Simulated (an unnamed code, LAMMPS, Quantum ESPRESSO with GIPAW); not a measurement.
# 29Si and 31P NMR of a model of phosphosilicate glass

Wanted: shifts and quadrupolar couplings for each kind of site, and the spectra that follow. The system is a phosphosilicate glass of 29 atoms, P2Si4Ca2Na4O17. Measured values for like units in real glasses exist for 29Si in Q2 and 29Si in Q3; they stand at the end.

Report form: the programs' logs are mostly left out.

### Step 1. A classical quench

A disordered network takes many picoseconds of dynamics to form, which is cheap only with a classical potential.

4 SiO2, 1 P2O5, 2 Na2O and 2 CaO are placed at random in a cube, melted at 3000 K and cooled at 10 K/ps under a pair potential with partial charges, then annealed from 600 K and put through a short minimisation. The parameters are a working set for making starting structures, not a validated force field for this composition.

glass.data reads:

```
glass

29 atoms
5 atom types

0 7.3558 xlo xhi
0 7.3558 ylo yhi
0 7.3558 zlo zhi

Masses

1 30.974 # P
2 28.085 # Si
3 40.078 # Ca
4 22.990 # Na
5 15.999 # O

Atoms # charge

1 1 3.0000 4.1372 3.0296 2.1409
2 1 3.0000 2.4701 0.1200 6.9121
3 2 2.4000 0.7059 6.1492 1.5428
4 2 2.4000 6.3932 4.0338 3.4731
5 2 2.4000 1.1687 2.5221 2.2151
6 2 2.4000 1.3769 4.6844 0.6170
7 3 1.2000 6.8441 4.0647 0.7991
8 3 1.2000 4.6529 3.9400 4.0947
9 4 0.6000 4.2332 0.8863 4.0649
10 4 0.6000 3.8621 5.5223 6.5339
11 4 0.6000 5.1971 6.4872 3.9908
12 4 0.6000 1.6263 3.3619 5.0286
13 5 -1.2000 1.0793 2.5451 0.3974
14 5 -1.2000 1.2059 5.3752 3.9099
15 5 -1.2000 5.5879 0.8294 6.0411
16 5 -1.2000 5.2233 4.9226 1.9490
17 5 -1.2000 2.1736 0.2601 4.0926
18 5 -1.2000 3.8883 2.1610 7.3465
19 5 -1.2000 3.7226 1.5667 5.6159
20 5 -1.2000 6.3608 2.2404 3.6676
21 5 -1.2000 6.5920 2.4979 6.0949
22 5 -1.2000 2.9610 4.3002 2.7461
23 5 -1.2000 3.2659 1.1962 2.4485
24 5 -1.2000 4.1113 0.6438 1.0008
25 5 -1.2000 3.4768 4.6111 0.6706
26 5 -1.2000 6.3037 7.2972 2.6495
27 5 -1.2000 7.1101 0.6783 0.9019
28 5 -1.2000 1.9286 5.1604 6.2096
29 5 -1.2000 0.0156 0.3442 4.5706
```

in.glass reads:

```
units metal
atom_style charge
boundary p p p
read_data glass.data
pair_style hybrid/overlay coul/dsf 0.25 8.0 pedone 5.5
pair_coeff * * coul/dsf
pair_coeff 1 1 pedone 0 1 1 20 # P-P
pair_coeff 1 2 pedone 0 1 1 20 # P-Si
pair_coeff 1 3 pedone 0 1 1 20 # P-Ca
pair_coeff 1 4 pedone 0 1 1 20 # P-Na
pair_coeff 1 5 pedone 0.831326 2.585833 1.80079 1 # P-O
pair_coeff 2 2 pedone 0 1 1 20 # Si-Si
pair_coeff 2 3 pedone 0 1 1 20 # Si-Ca
pair_coeff 2 4 pedone 0 1 1 20 # Si-Na
pair_coeff 2 5 pedone 0.340554 2.0067 2.1 1 # Si-O
pair_coeff 3 3 pedone 0 1 1 20 # Ca-Ca
pair_coeff 3 4 pedone 0 1 1 20 # Ca-Na
pair_coeff 3 5 pedone 0.030211 2.241334 2.923245 5 # Ca-O
pair_coeff 4 4 pedone 0 1 1 20 # Na-Na
pair_coeff 4 5 pedone 0.023363 1.763867 3.006315 5 # Na-O
pair_coeff 5 5 pedone 0.042395 1.379316 3.618701 22 # O-O
neigh_modify every 1 delay 0 check yes one 4000
minimize 1e-6 1e-6 300 3000
reset_timestep 0
timestep 0.001
velocity all create 3000 6234 mom yes rot yes
thermo_style custom step temp pe press vol density
thermo 5000
fix 1 all nvt temp 3000 3000 0.1
run 20000
unfix 1
timestep 0.002
thermo 11250
dump 1 all custom 27000 quench.dump id type xs ys zs
dump_modify 1 sort id
fix 2 all nvt temp 3000 300 0.1
run 135000
unfix 2
undump 1
thermo 2500
fix 3 all npt temp 600 300 0.1 iso 1.0 1.0 1.0
run 15000
unfix 3
fix 4 all box/relax iso 0.0
minimize 1e-10 1e-8 2000 20000
write_dump all custom final.dump id type xs ys zs modify sort id
```

The run is started by

```bash
$ lmp -in in.glass -log none -nocite
```

### Step 2. Relaxation by DFT

Shieldings move by ppm for hundredths of an ångström, so the atoms must first be relaxed by DFT. Cell and atoms are free.

This step: DFT, PBE, plane waves, PAW, scalar-relativistic, relaxation; PAW set soft_1 (unnamed code).

input.yaml reads:

```yaml
crystal:
  lattice:
    - [7.3535725414, 0.0, 0.0]
    - [0.0, 7.3535725414, 0.0]
    - [0.0, 0.0, 7.3535725414]
  atoms:
    - { symbol: P, position: [0.191873, 0.499214, 0.149788] }
    - { symbol: P, position: [0.578394, 0.005436, 0.296008] }
    - { symbol: Si, position: [0.981364, 0.962165, 0.818028] }
    - { symbol: Si, position: [0.378195, 0.014985, 0.923783] }
    - { symbol: Si, position: [0.909061, 0.524123, 0.851974] }
    - { symbol: Si, position: [0.482907, 0.434778, 0.835994] }
    - { symbol: Ca, position: [0.250039, 0.247008, 0.556523] }
    - { symbol: Ca, position: [0.247731, 0.743698, 0.561911] }
[... 17 atom lines left out ...]
    - { symbol: O, position: [0.947997, 0.740781, 0.822674] }
    - { symbol: O, position: [0.426278, 0.215396, 0.835942] }
    - { symbol: O, position: [0.417826, 0.841871, 0.812502] }
    - { symbol: O, position: [0.151394, 0.013091, 0.948673] }
  symmetry: { detect: false }
kpoints:
  mp_grid: { grid: [2, 2, 2] }
scf:
  occupations: { method: fermi_dirac, width: 0.05 }
hamiltonian:
  xc: pbe
  pseudopotentials: { kind: paw, paw: { folder: soft_1 } }
output:
  forces: true
  stress: true
relax:
  f_tol: 0.04
  max_steps: 100
  escape_saddle: false
  cell: { stress_tol: 0.4, fix: [] }
```

The run is started by

```bash
$ dft run input.yaml --threads 4 --pin off --max-ram 16384MiB --backend cpu --events-out ev --progress --plain --runs-dir out
```

Run time: 74 s. Hardware: 4 threads of Intel Xeon 6975P-C (Granite Rapids), shared host; peak memory 1.4 GiB; 4.6 min of CPU time.

Relaxation path (22 of 25):

```csv
step,energy less that of the first step (eV),largest force component (eV/Å),pressure (GPa),volume (Å³)
1,0.0000,2.5359,5.62,397.64
2,-1.0863,1.2944,3.46,395.17
3,-1.6234,0.6306,0.09,398.01
4,-1.7588,0.3508,0.00,398.06
6,-1.8023,0.6086,0.04,400.67
7,-1.8544,0.1183,-0.04,400.57
8,-1.8664,0.0856,0.02,401.27
9,-1.8751,0.1785,0.03,402.53
10,-1.8785,0.1364,-0.14,404.23
11,-1.8829,0.1067,-0.10,405.04
12,-1.8856,0.0705,-0.06,406.26
14,-1.8891,0.1009,0.08,407.00
15,-1.8906,0.0876,0.04,407.39
16,-1.8919,0.1140,-0.02,407.66
17,-1.8857,0.1713,0.07,408.08
18,-1.8948,0.0613,0.02,407.85
19,-1.8940,0.1097,-0.02,408.34
20,-1.8961,0.0429,0.01,408.24
22*,-1.9430,0.0231,0.20,408.17
23,-1.9366,0.1000,0.05,410.72
24,-1.9428,0.0369,-0.01,410.56
25*,-1.9473,0.0369,-0.01,410.56
```

Relaxation steps marked * repeat the geometry before them on a plane-wave basis chosen anew for their cell, so energy and pressure can jump there. Other such steps can lie between the rows shown. Relaxation steps 6, 17, 23 were tried and not accepted.

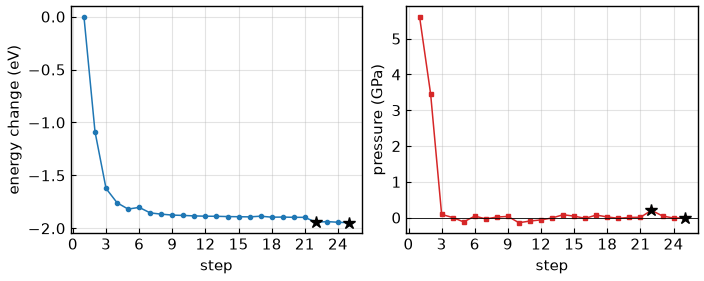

Energy and pressure along the relaxation. Stars mark steps on a basis chosen anew.

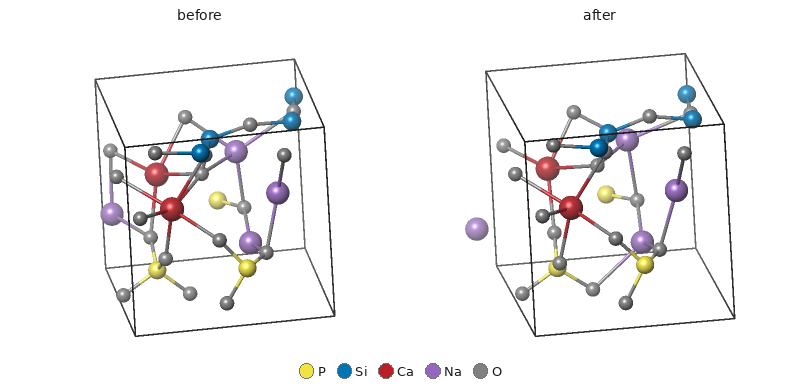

Before and after, at one scale. Bonds to atoms that aren't drawn are left out.

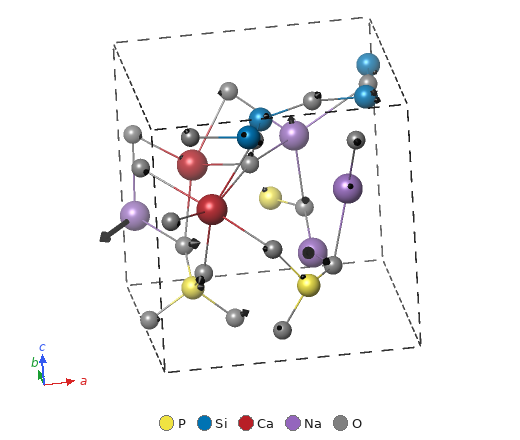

Displacements in the relaxation, scaled, measured against the changing cell; the longest in the cell stands for 1.55 Å. Some periodic images of atoms are drawn too.

```csv
cell as run,before,after,change
a (Å),7.354,7.312,-0.6 %
b (Å),7.354,7.478,+1.7 %
c (Å),7.354,7.538,+2.5 %
α (°),90.00,88.68,-1.5 %
β (°),90.00,89.71,-0.3 %
γ (°),90.00,94.88,+5.4 %
volume (Å³/atom),13.71,14.16,+3.2 %
```

The atoms that moved most (Å, as changes of fractional coordinates times the final cell):

```csv
atom,dx,dy,dz,length
Na10,-0.885,0.852,-0.946,1.550
Na11,-0.054,0.620,-0.224,0.661
O23,0.328,-0.323,0.163,0.488
O16,-0.158,-0.322,-0.105,0.374
O22,0.272,-0.092,0.152,0.324
O15,-0.147,0.253,0.030,0.294
Na12,-0.023,0.121,0.264,0.292
O18,0.071,0.247,0.102,0.276
```

The relaxed structure:

```
P Si Ca Na O
1.0
     7.30473   -0.31506    0.02084
    -0.31506    7.47113    0.08711
     0.02084    0.08711    7.53766
P Si Ca Na O
2 4 2 4 17
Direct
  0.21060 0.47297 0.16020
  0.57070 0.01857 0.30866
  0.98938 0.95365 0.80906
  0.36874 0.00306 0.93346
  0.93448 0.51288 0.84482
  0.49168 0.42012 0.84707
  0.25592 0.24703 0.54760
  0.23807 0.74863 0.56882
  0.77989 0.20426 0.60502
  0.92984 0.10357 0.15829
  0.65958 0.56982 0.21810
  0.65285 0.80062 0.65974
  0.44436 0.50256 0.65608
  0.79927 0.02701 0.85757
  0.68031 0.20490 0.30979
  0.19217 0.29032 0.25344
  0.01560 0.40907 0.68461
  0.69641 0.86307 0.32359
  0.42854 0.00321 0.46207
  0.46052 0.99996 0.12932
  0.06869 0.00308 0.61070
  0.38562 0.48947 0.02873
  0.23296 0.62925 0.28349
  0.71199 0.46647 0.89689
  0.03051 0.48072 0.04274
  0.96343 0.72683 0.79622
  0.43513 0.20293 0.83392
  0.39981 0.83972 0.81141
  0.14347 0.00826 0.96553
```

### Step 3. Electric field gradients

Nuclei with spin above ½ feel the field gradient, which sets the width and offset of their lines. It is a ground-state property, so one SCF run gives it.

This step: DFT, PBE, plane waves, PAW, scalar-relativistic, field gradients; PAW set soft_1, on the relaxed atoms.

input.yaml reads:

```yaml
crystal:
  lattice:
    - [7.3047295, -0.31506451, 0.0208426]
    - [-0.31506451, 7.47112845, 0.08711078]
    - [0.0208426, 0.08711078, 7.53766424]
  atoms:
    - { symbol: P, position: [0.21060073, 0.47296769, 0.16019682] }
    - { symbol: P, position: [0.57070217, 0.01857271, 0.30866491] }
[... 21 atom lines left out ...]
    - { symbol: O, position: [0.71198776, 0.46646541, 0.89689135] }
    - { symbol: O, position: [0.03051364, 0.48071633, 0.04274293] }
    - { symbol: O, position: [0.96343188, 0.7268331, 0.79622462] }
    - { symbol: O, position: [0.43513149, 0.20292576, 0.83391909] }
    - { symbol: O, position: [0.39981301, 0.83972281, 0.81141267] }
    - { symbol: O, position: [0.14346762, 0.00825504, 0.96552744] }
  symmetry: { detect: false }
kpoints:
  mp_grid: { grid: [2, 2, 2] }
scf:
  occupations: { method: fixed }
hamiltonian:
  xc: pbe
  pseudopotentials: { kind: paw, frozen_core: stored, paw: { folder: soft_1 } }
output:
  forces: true
  stress: true
  efg: { quadrupole_moments_barn: { Ca: -0.0408, Na: 0.104, O: -0.02558 } }
  write_density: true
  write_potential: true
  elf: true
  volumetric_format: npy
```

It took 6 s on 4 threads; peak memory 1.4 GiB.

The largest coupling is 8.6 MHz, on O20 (bridging P-O-Si).

### Step 4. The SCF step for GIPAW

The magnetic response is built on the occupied wave functions of its own program, converged tightly since errors pass straight into the currents.

A patched development version of Quantum ESPRESSO. The PAW files were made with ld1.x from the pslibrary 1.0.0 recipes, with GIPAW reconstruction switched on.

scf.in reads:

```
&control
  calculation = 'scf'
  prefix = 'x'
  outdir = './tmp/'
  pseudo_dir = './'
/
&system
  ibrav = 0
  nat = 29
  ntyp = 5
  ecutwfc = 70
  ecutrho = 420
  nbnd = 92
  nosym = .true.
/
&electrons
  conv_thr = 1.0d-09
  mixing_beta = 0.7
  electron_maxstep = 100
/
ATOMIC_SPECIES
  P 30.974 P.pbe-n-kjpaw_psl.1.0.0-gipaw.UPF
  Si 28.085 Si.pbe-n-kjpaw_psl.1.0.0-gipaw.UPF
  Ca 40.078 Ca.pbe-spn-kjpaw_psl.1.0.0-gipaw.UPF
  Na 22.990 Na.pbe-spn-kjpaw_psl.1.0.0-gipaw.UPF
  O 15.999 O.pbe-n-kjpaw_psl.1.0.0-gipaw.UPF
CELL_PARAMETERS angstrom
  7.30472950 -0.31506451 0.02084260
  -0.31506451 7.47112845 0.08711078
  0.02084260 0.08711078 7.53766424
ATOMIC_POSITIONS crystal
  P 0.21060073 0.47296769 0.16019682
  P 0.57070217 0.01857271 0.30866491
  Si 0.98937651 0.95365365 0.80905531
  Si 0.36874009 0.00305726 0.93345773
  Si 0.93448112 0.51287620 0.84482231
  Si 0.49168385 0.42012183 0.84707442
  Ca 0.25592252 0.24703451 0.54759607
  Ca 0.23807155 0.74863498 0.56882390
[... 17 atom lines left out ...]
  O 0.96343188 0.72683310 0.79622462
  O 0.43513149 0.20292576 0.83391909
  O 0.39981301 0.83972281 0.81141267
  O 0.14346762 0.00825504 0.96552744
K_POINTS automatic
  2 2 2 1 1 1
```

The run is started by

```bash
$ mpirun -np 4 pw.x -nk 2 -in scf.in > scf.out
```

### Step 5. Magnetic response

Linear response to a magnetic field of long wavelength gives the induced current, and from it the shielding tensor of every atom at once.

nmr.in reads:

```
&inputgipaw
  job = 'nmr'
  prefix = 'x'
  tmp_dir = './tmp/'
  restart_mode = 'from_scratch'
  verbosity = 'low'
  q_gipaw = 0.01
  spline_ps = .true.
  conv_threshold = 1.0d-12
  use_nmr_macroscopic_shape = .false.
  pawproj(1) = .true.
  pawproj(2) = .true.
  pawproj(3) = .true.
  pawproj(4) = .true.
  pawproj(5) = .true.
/
```

The run is started by

```bash
$ mpirun -np 4 gipaw.x -in nmr.in > nmr.out
```

This build of gipaw.x prints that it isn't audited and that its numbers are no references by themselves.

The f-sum rule, a check on cutoff and mesh, is missed by at most 0.018 electrons on its diagonal, or 6.3e-4 an atom.

(Continued in part 2 of 2.)

[Logs are printed without paths, hosts, clocks, repeated set-up lines and the standing remarks that a program may print on its own settings, such as how far it seeks lower states.]

[Hosts, paths, dates, database ids (printed as entryN), source tags and the programs' standing remarks are cut or masked in the printed files.]

[Where a shifted k mesh is named, it is that of the shielding runs; field gradients and relaxations by the unnamed code can have run on the unshifted mesh.]

[This study's Quantum ESPRESSO runs used a patched development version (8.0dev).]
